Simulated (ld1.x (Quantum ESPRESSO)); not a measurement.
# Ho: generating and testing a PAW potential

Aim: build the potential from the settings below, then test how well it stands in for the atom: other configurations, scattering, ghost states and the plane-wave cutoff that it needs.

Method: ld1.x (Quantum ESPRESSO) 7.5, PBE, scalar-relativistic.

## 1. The design

The settings as typed:

```json
{"element": "holmium (Ho, Z = 67)", "type": "PAW", "frozen core": "[Kr] 4d10", "valence charge": "21", "reference configuration": "4f11 5s2 5p6 5d0 6s2 6p0", "partial waves": "5s (bound): rcut 1.65, rcutus 2.20 bohr; 6s (bound): rcut 1.65, rcutus 2.20 bohr; 5p (bound): rcut 2.00, rcutus 2.40 bohr; 6p (bound, empty): rcut 2.00, rcutus 2.40 bohr; 5d (bound, empty): rcut 2.05, rcutus 2.50 bohr; 5d channel at 0.3 Ry: rcut 2.05, rcutus 2.50 bohr; 4f (bound): rcut 1.00, rcutus 1.30 bohr; 4f channel at 3.15 Ry: rcut 1.00, rcutus 1.30 bohr", "local potential": "all-electron potential smoothed inside 1.75 bohr (lloc = -1)", "core correction": "Bessel-smoothed model core, default radius (core density twice the valence density)", "augmentation charge": "BESSEL, radius 0.95 bohr"}
```

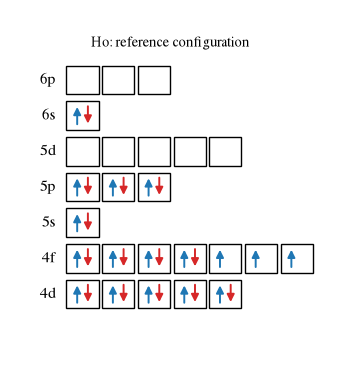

The outer shells as boxes. The arrows follow Hund's rule for the drawing; the calculation itself is spin-unpolarised.

An earlier all-electron run gives the scale for the radii.

All-electron outer shells of the reference configuration (PBE, scalar-relativistic, ld1.x):

```csv
shell,level (eV),outermost node (bohr),outermost maximum (bohr)
4p,-302.99,0.27,0.51
4d,-159.15,0.25,0.53
5s,-50.38,0.61,1.14
5p,-25.87,0.66,1.29
6s,-3.79,1.55,3.43
4f,-3.14,–,0.53
6p,-1.15,1.90,4.75
5d,-1.04,0.75,2.11
```

## 2. The generation run

Input file Ho.in:

```
 &input
   title='Ho', zed=67., rel=1, dft='PBE', iswitch=3,
   config='[Xe] 4f11 5d0 6s2 6p0',
   nld=4, rlderiv=2.70, eminld=-6.0, emaxld=5.0, deld=0.02
 /
 &inputp
   pseudotype=3, lpaw=.true., tm=.true., lloc=-1, rcloc=1.75,
   nlcc=.true., new_core_ps=.true.,
   which_augfun='BESSEL', rmatch_augfun=0.95,
   file_pseudopw='Ho.UPF', file_wfcaegen='ae.wfc', file_wfcncgen='nc.wfc', file_beta='beta', file_chi='chi', file_wfcusgen='us.wfc'
 /
8
5S  1  0   2.00   0.00  1.65  2.20  0.0
6S  2  0   2.00   0.00  1.65  2.20  0.0
5P  2  1   6.00   0.00  2.00  2.40  0.0
6P  3  1   0.00   0.00  2.00  2.40  0.0
5D  3  2   0.00   0.00  2.05  2.50  0.0
5D  3  2   0.00   0.30  2.05  2.50  0.0
4F  4  3  11.00   0.00  1.00  1.30  0.0
4F  4  3   0.00   3.15  1.00  1.30  0.0
 &test
   configts(1)='4f11 5s2 5p6 5d0 6s2 6p0'
 /
```

Command:

```
$ ld1.x < Ho.in > Ho.out
```

Output in Ho.out (without the banner and most projector matrices):

```text
     Program LD1 v.7.5
     --------------------------- All-electron run ----------------------------

     Ho
     scalar relativistic calculation

     atomic number is 67.00
     dft =PBE   lsd =0 sic =0 latt =0  beta=0.20 tr2=1.0E-14
     Exchange-correlation= PBE
                           (   1   4   3   4   0   0   0)
     mesh =1265 r(mesh) =  99.01857 a.u. xmin = -7.00 dx = 0.01250
     1 Ry =  13.60569312 eV, c = 137.03599908

     n l     nl                  e(Ry)          e(Ha)          e(eV)
     1 0     1S 1( 2.00)     -4079.2450     -2039.6225    -55500.9551
     2 0     2S 1( 2.00)      -682.3114      -341.1557     -9283.3201
     2 1     2P 1( 6.00)      -604.4129      -302.2064     -8223.4560
     3 0     3S 1( 2.00)      -152.3901       -76.1951     -2073.3734
     3 1     3P 1( 6.00)      -128.5900       -64.2950     -1749.5567
     4 0     4S 1( 2.00)       -30.0998       -15.0499      -409.5280
     4 1     4P 1( 6.00)       -22.2694       -11.1347      -302.9907
     3 2     3D 1(10.00)       -98.4148       -49.2074     -1339.0017
     5 0     5S 1( 2.00)        -3.7025        -1.8513       -50.3753
     5 1     5P 1( 6.00)        -1.9011        -0.9505       -25.8656
     4 2     4D 1(10.00)       -11.6975        -5.8488      -159.1532
     4 3     4F 1(11.00)        -0.2309        -0.1155        -3.1421
     5 2     5D 1( 0.00)        -0.0766        -0.0383        -1.0416
     6 0     6S 1( 2.00)        -0.2784        -0.1392        -3.7880
     6 1     6P 1( 0.00)        -0.0843        -0.0421        -1.1463

     final scf error:  9.4E-15 reached in  24 iterations

     Etot =  -25232.704068 Ry,  -12616.352034 Ha, -343308.428208 eV

     Ekin =   27292.082600 Ry,   13646.041300 Ha,  371327.700541 eV
     Encl =  -61840.447780 Ry,  -30920.223890 Ha, -841382.155079 eV
     Eh   =    9856.161961 Ry,    4928.080980 Ha,  134099.915006 eV
     Exc  =    -540.500848 Ry,    -270.250424 Ha,   -7353.888677 eV

     normalization and overlap integrals

     s(1S/1S) =  1.000000  <r> =   0.0207  <r2> =    0.0006  r(max) =   0.0132
     s(2S/2S) =  1.000000  <r> =   0.0881  <r2> =    0.0092  r(max) =   0.0749
     s(2P/2P) =  1.000000  <r> =   0.0781  <r2> =    0.0074  r(max) =   0.0605
     s(3S/3S) =  1.000000  <r> =   0.2298  <r2> =    0.0604  r(max) =   0.2113
     s(3P/3P) =  1.000000  <r> =   0.2289  <r2> =    0.0607  r(max) =   0.2086
     s(4S/4S) =  1.000000  <r> =   0.5188  <r2> =    0.3038  r(max) =   0.4821
     s(4P/4P) =  1.000000  <r> =   0.5501  <r2> =    0.3443  r(max) =   0.5068
     s(3D/3D) =  1.000000  <r> =   0.2079  <r2> =    0.0507  r(max) =   0.1687
     s(5S/5S) =  1.000000  <r> =   1.2768  <r2> =    1.8375  r(max) =   1.1420
     s(5P/5P) =  1.000000  <r> =   1.5214  <r2> =    2.6430  r(max) =   1.2941
     s(4D/4D) =  1.000000  <r> =   0.5964  <r2> =    0.4131  r(max) =   0.5261
     s(4F/4F) =  1.000001  <r> =   0.8561  <r2> =    1.0316  r(max) =   0.5261
     s(5D/5D) =  1.000000  <r> =   3.5967  <r2> =   16.9538  r(max) =   2.1071
     s(6S/6S) =  1.000000  <r> =   4.0657  <r2> =   18.8738  r(max) =   3.4308
     s(6P/6P) =  1.000000  <r> =   5.9222  <r2> =   40.6555  r(max) =   4.7484

     ------------------------ End of All-electron run ------------------------

     --------------------- Generating PAW atomic setup --------------------

      Generating local potential from pseudized AE potential:
      Matching radius rcloc =   1.7500

      Local pseudo, rcloc= 1.769 Estimated cut-off energy=     8.02 Ry

      Computing core charge for nlcc:

       r > 0.71 : true rho core
      Core charge pseudized with two Bessel functions
      Integrated core pseudo-charge :  27.28
      Wfc-us  5S rcutus= 2.215  Estimated cut-off energy=    11.43 Ry
      Wfc-us  6S rcutus= 2.215  Estimated cut-off energy=    23.21 Ry
      Wfc-us  5P rcutus= 2.388  Estimated cut-off energy=    14.90 Ry
      Wfc-us  6P rcutus= 2.388  Estimated cut-off energy=    27.42 Ry
      Wfc-us  5D rcutus= 2.510  Estimated cut-off energy=    17.77 Ry
      Wfc-us  5D rcutus= 2.510  Estimated cut-off energy=    18.87 Ry
      Wfc-us  4F rcutus= 1.310  Estimated cut-off energy=    92.47 Ry
      Wfc-us  4F rcutus= 1.310  Estimated cut-off energy=   159.35 Ry

     Required augmentation: BESSEL   radius:    0.950000
     Suggested rho cutoff for augmentation: 168.21 Ry

     Estimated PAW energy = -829.597169 Ryd

     The PAW screened D coefficients
     5.40673     3.67043     0.00000     0.00000     0.00000     0.00000
     0.00000     0.00000
     3.67043     1.93507     0.00000     0.00000     0.00000     0.00000
     0.00000     0.00000
     0.00000     0.00000     0.48069     0.62502     0.00000     0.00000
     0.00000     0.00000
     0.00000     0.00000     0.62502     0.23981     0.00000     0.00000
     0.00000     0.00000
     0.00000     0.00000     0.00000     0.00000     0.06518     0.06449
     0.00000     0.00000
     0.00000     0.00000     0.00000     0.00000     0.06449     0.06533
     0.00000     0.00000
     0.00000     0.00000     0.00000     0.00000     0.00000     0.00000
    -3.28490    -4.42381
     0.00000     0.00000     0.00000     0.00000     0.00000     0.00000
    -4.42381   -18.00279

     The PAW descreened D coefficients (US)
    -0.20714    -2.59930     0.00000     0.00000     0.00000     0.00000
     0.00000     0.00000
    -2.59930    -1.96142     0.00000     0.00000     0.00000     0.00000
     0.00000     0.00000
     0.00000     0.00000     3.53662    -1.54846     0.00000     0.00000
     0.00000     0.00000
     0.00000     0.00000    -1.54846    -1.20550     0.00000     0.00000
     0.00000     0.00000
     0.00000     0.00000     0.00000     0.00000     0.55154     0.58957
     0.00000     0.00000
     0.00000     0.00000     0.00000     0.00000     0.58957     0.61761
     0.00000     0.00000
     0.00000     0.00000     0.00000     0.00000     0.00000     0.00000
     5.79233    -3.29113
     0.00000     0.00000     0.00000     0.00000     0.00000     0.00000
    -3.29113   -23.83451

     ------------------- End of pseudopotential generation -------------------

     [... the all-electron block is printed once more ...]


     Computing logarithmic derivative in   2.68875
     Computing logarithmic derivative in   2.68875
     Computing the partial wave expansion
     R is outside the sphere for l=    0 j= 0.00
     R is outside the sphere for l=    0 j= 0.00
     R is outside the sphere for l=    1 j= 0.00
     R is outside the sphere for l=    1 j= 0.00
     R is outside the sphere for l=    2 j= 0.00
     R is outside the sphere for l=    2 j= 0.00
     R is outside the sphere for l=    3 j= 0.00
     R is outside the sphere for l=    3 j= 0.00

     ---------------------- Testing the pseudopotential ----------------------

     Ho
     scalar relativistic calculation

     atomic number is 67.00   valence charge is 21.00
     dft = SLA  PW   PBX  PBC   lsd =0 sic =0 latt =0  beta=0.20 tr2=1.0E-14
     mesh =1265 r(mesh) =  99.01857 xmin = -7.00 dx = 0.01250

     n l     nl             e AE (Ry)        e PS (Ry)    De AE-PS (Ry)
     4 3     4F   1(11.00)       -0.23094       -0.23089       -0.00005
     1 0     5S   1( 2.00)       -3.70252       -3.70263        0.00011
     2 1     5P   1( 6.00)       -1.90109       -1.90115        0.00006
     3 2     5D   1( 0.00)       -0.07655       -0.07660        0.00005
     2 0     6S   1( 2.00)       -0.27842       -0.27848        0.00007
     3 1     6P   1( 0.00)       -0.08425       -0.08430        0.00004

     eps = 6.6E-15  iter = 19

     Etot =  -25232.704068 Ry,  -12616.352034 Ha, -343308.428208 eV
     Etotps =  -829.597183 Ry,    -414.798591 Ha,  -11287.244683 eV

     Ekin =     636.425800 Ry,     318.212900 Ha,    8659.014132 eV
     Encl =   -1251.891234 Ry,    -625.945617 Ha,  -17032.847952 eV
     Ehrt =     326.369730 Ry,     163.184865 Ha,    4440.486385 eV
     Ecxc =    -540.501478 Ry,    -270.250739 Ha,   -7353.897247 eV
     (Ecc =    -110.300746 Ry,     -55.150373 Ha,   -1500.718096 eV)

     ---------------------- End of pseudopotential test ----------------------
```

Wall time 2.9 s (1 thread, shared host). (Generation and the later configuration tests together.)

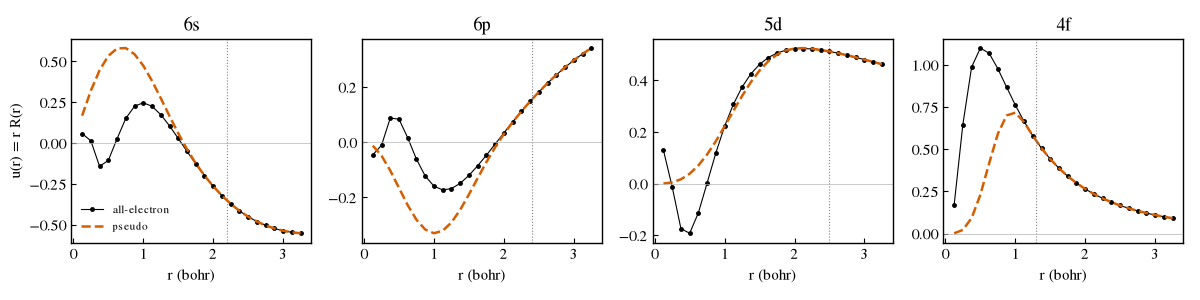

All-electron and pseudo partial waves (6s, 6p, 5d, 4f), with the matching radii dotted. The curves join 26 sampled radii, too few to resolve the innermost nodes.

## 3. Testing the new file in other configurations

Input file Ho.test.in:

```
 &input
   title='Ho', zed=67., rel=1, dft='PBE', iswitch=2,
   config='[Xe] 4f11 5d0 6s2 6p0'
 /
 &test
   file_pseudo='Ho.UPF', nconf=8,
   configts(1)='4f11 5s2 5p6 5d0 6s2 6p0',
   configts(2)='4f11 5s2 5p6 5d0 6s1 6p0',
   configts(3)='4f11 5s2 5p6 5d0 6s0 6p0',
   configts(4)='4f10 5s2 5p6 5d0 6s0 6p0',
   configts(5)='4f11 5s2 5p6 5d0 6s0 6p2',
   configts(6)='4f11 5s2 5p6 5d0 6s0 6p1',
   configts(7)='4f11 5s2 5p6 5d1 6s0 6p0',
   configts(8)='4f10 5s2 5p6 5d0 6s2 6p0'
 /
```

Command:

```
$ ld1.x < Ho.test.in > Ho.test.out
```

Ho.test.out, the pseudopotential blocks, each with the warnings that came before it:

```text
     ---------------------- Testing the pseudopotential ----------------------

     Ho
     scalar relativistic calculation

     atomic number is 67.00   valence charge is 21.00
     dft =SLA  PW   PBX  PBC   lsd =0 sic =0 latt =0  beta=0.20 tr2=1.0E-14
     mesh =1265 r(mesh) =  99.01857 xmin = -7.00 dx = 0.01250

     n l     nl             e AE (Ry)        e PS (Ry)    De AE-PS (Ry)
     4 3     4F   1(11.00)       -0.23094       -0.23089       -0.00005
     1 0     5S   1( 2.00)       -3.70252       -3.70263        0.00011
     2 1     5P   1( 6.00)       -1.90109       -1.90115        0.00006
     3 2     5D   1( 0.00)       -0.07655       -0.07660        0.00005
     2 0     6S   1( 2.00)       -0.27842       -0.27848        0.00007
     3 1     6P   1( 0.00)       -0.08425       -0.08430        0.00004

     eps = 6.8E-15  iter = 19

     Etot =  -25232.704068 Ry,  -12616.352034 Ha, -343308.428208 eV
     Etotps =  -829.597183 Ry,    -414.798591 Ha,  -11287.244683 eV

     Ekin =     636.425800 Ry,     318.212900 Ha,    8659.014132 eV
     Encl =   -1251.891234 Ry,    -625.945617 Ha,  -17032.847953 eV
     Ehrt =     326.369730 Ry,     163.184865 Ha,    4440.486385 eV
     Ecxc =    -540.501478 Ry,    -270.250739 Ha,   -7353.897247 eV
     (Ecc =    -110.300746 Ry,     -55.150373 Ha,   -1500.718096 eV)

     ---------------------- End of pseudopotential test ----------------------

     ---------------------- Testing the pseudopotential ----------------------

     Ho
     scalar relativistic calculation

     atomic number is 67.00   valence charge is 21.00
     dft =SLA  PW   PBX  PBC   lsd =0 sic =0 latt =0  beta=0.20 tr2=1.0E-14
     mesh =1265 r(mesh) =  99.01857 xmin = -7.00 dx = 0.01250

     n l     nl             e AE (Ry)        e PS (Ry)    De AE-PS (Ry)
     4 3     4F   1(11.00)       -0.70925       -0.72220        0.01294  !
     1 0     5S   1( 2.00)       -4.18590       -4.18754        0.00164
     2 1     5P   1( 6.00)       -2.38334       -2.38668        0.00334
     3 2     5D   1( 0.00)       -0.49731       -0.49806        0.00075
     2 0     6S   1( 1.00)       -0.65789       -0.65665       -0.00123
     3 1     6P   1( 0.00)       -0.40079       -0.39976       -0.00103

     eps = 6.3E-15  iter = 20

     Etot =  -25232.240386 Ry,  -12616.120193 Ha, -343302.119494 eV
     Etotps =  -829.133940 Ry,    -414.566970 Ha,  -11280.941951 eV
     dEtot_ae =       0.463682 Ry
     dEtot_ps =       0.463242 Ry,   Delta E=       0.000440 Ry

     Ekin =     634.970997 Ry,     317.485499 Ha,    8639.220529 eV
     Encl =   -1240.367613 Ry,    -620.183807 Ha,  -16876.061105 eV
     Ehrt =     316.426400 Ry,     158.213200 Ha,    4305.200488 eV
     Ecxc =    -540.163724 Ry,    -270.081862 Ha,   -7349.301864 eV
     (Ecc =    -110.300746 Ry,     -55.150373 Ha,   -1500.718096 eV)

     ---------------------- End of pseudopotential test ----------------------

     Warning: n=4, l=3 expected 0 nodes, found 1
     ---------------------- Testing the pseudopotential ----------------------

     Ho
     scalar relativistic calculation

     atomic number is 67.00   valence charge is 21.00
     dft =SLA  PW   PBX  PBC   lsd =0 sic =0 latt =0  beta=0.20 tr2=1.0E-14
     mesh =1265 r(mesh) =  99.01857 xmin = -7.00 dx = 0.01250

     n l     nl             e AE (Ry)        e PS (Ry)    De AE-PS (Ry)
     4 3     4F   1(11.00)       -1.26996       -1.28538        0.01542  !
     1 0     5S   1( 2.00)       -4.75287       -4.75536        0.00249
     2 1     5P   1( 6.00)       -2.94598       -2.94950        0.00352
     3 2     5D   1( 0.00)       -0.99377       -0.99443        0.00066
     2 0     6S   1( 0.00)       -1.08035       -1.07903       -0.00132
     3 1     6P   1( 0.00)       -0.75086       -0.74839       -0.00247

     eps = 1.1E-15  iter = 17

     Etot =  -25231.372311 Ry,  -12615.686156 Ha, -343290.308738 eV
     Etotps =  -828.266920 Ry,    -414.133460 Ha,  -11269.145540 eV
     dEtot_ae =       1.331757 Ry
     dEtot_ps =       1.330262 Ry,   Delta E=       0.001494 Ry

     Ekin =     633.878913 Ry,     316.939457 Ha,    8624.361971 eV
     Encl =   -1227.710985 Ry,    -613.855492 Ha,  -16703.858905 eV
     Ehrt =     305.420947 Ry,     152.710473 Ha,    4155.463678 eV
     Ecxc =    -539.855795 Ry,    -269.927898 Ha,   -7345.112283 eV
     (Ecc =    -110.300746 Ry,     -55.150373 Ha,   -1500.718096 eV)

     ---------------------- End of pseudopotential test ----------------------
```

5 tests gave no usable energy difference (4f10 5s2 5p6 5d0 6s0 6p0; 4f11 5s2 5p6 5d0 6s0 6p2; 4f11 5s2 5p6 5d0 6s0 6p1; 4f11 5s2 5p6 5d1 6s0 6p0; others); the test run stopped with "negative rho".

Excitation and ionisation energies from 4f11 5s2 5p6 5d0 6s2 6p0, with the error of the potential. A star marks tests that logged a warning.

| valence configuration | charge | ΔE all-electron (eV) | error AE − PS (meV) |
| --- | --- | --- | --- |
| 4f11 5s2 5p6 5d0 6s1 6p0 | +1 | 6.309 | +6.0 |
| 4f11 5s2 5p6 5d0 6s0 6p0 * | +2 | 18.119 | +20 |

## 4. Scattering by logarithmic derivatives

Taken from the files of the generation run. The phase is arctan(r·u′/u) with u = r·R, unwrapped, with energies in Ry. A pole is an energy at which the radial function vanishes at the test radius. The pseudo phase is shifted by a multiple of π to meet the all-electron one at the reference energy. Levels narrower than the energy grid can be missing from the poles. Left out: p, where the overlap operator is not positive , so their phases aren't trusted. The last column is the largest difference on the grid between −1 and +1 Ry.

| channel | radius (bohr) | reference (Ry) | poles AE | poles PS | window around the reference with phases within 0.05 rad (Ry) | largest difference near zero (rad) |
| --- | --- | --- | --- | --- | --- | --- |
| s | 2.69 | -0.28 | -3.62, 3.37 | -3.62, 3.40 | the whole range | 0.001 |
| d | 2.69 | -0.08 | 1.03 | 1.03 | below 2.9 | 0.000 |
| f | 2.69 | -0.23 | -0.19, 4.26 | -0.19, 4.26 | the whole range | 0.000 |

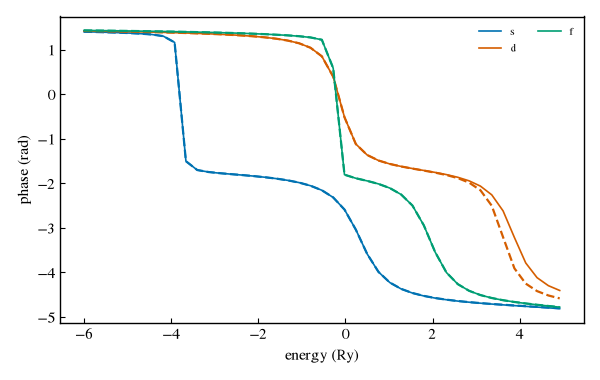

All-electron (solid) and pseudo (dashed) phases against energy.

## 5. Plane-wave convergence, by spherical Bessel functions

This step uses the generator's waves and projectors in a separate script. Basis: spherical Bessel functions vanishing at 20 bohr, q² up to the cutoff; potential fixed at the reference.

No cutoffs are read. The overlap operator is not positive in p (lowest eigenvalue -0.145), so the test is not defined there. The ghost test is not conclusive.

## 6. What came out

| quantity | value |
| --- | --- |
| cutoffs | not determined |
| bound ghosts | not determined |
| largest test error (AE − PS) | +20 meV, for 4f11 5s2 5p6 5d0 6s0 6p0 (this test logged a warning) (5 tests unsolved) |
| largest phase difference near zero energy, channels read | 0.001 rad |
| lowest eigenvalue of the overlap (Bessel basis) | -0.145 (p) |

The overlap operator is not positive definite in p, so a plane-wave run would break down once the basis is large enough. By total energies transferability is good where solved: the largest error is 20 meV on 18.1 eV, for 4f11 5s2 5p6 5d0 6s0 6p0. The test run broke off, so later configurations gave nothing; the verdict rests on few tests. No cutoffs are read. Ghosts could not be judged. Near zero energy the phases of the channels with partial waves that could be evaluated agree within 0.001 rad. All of this concerns the isolated atom, not yet a solid.
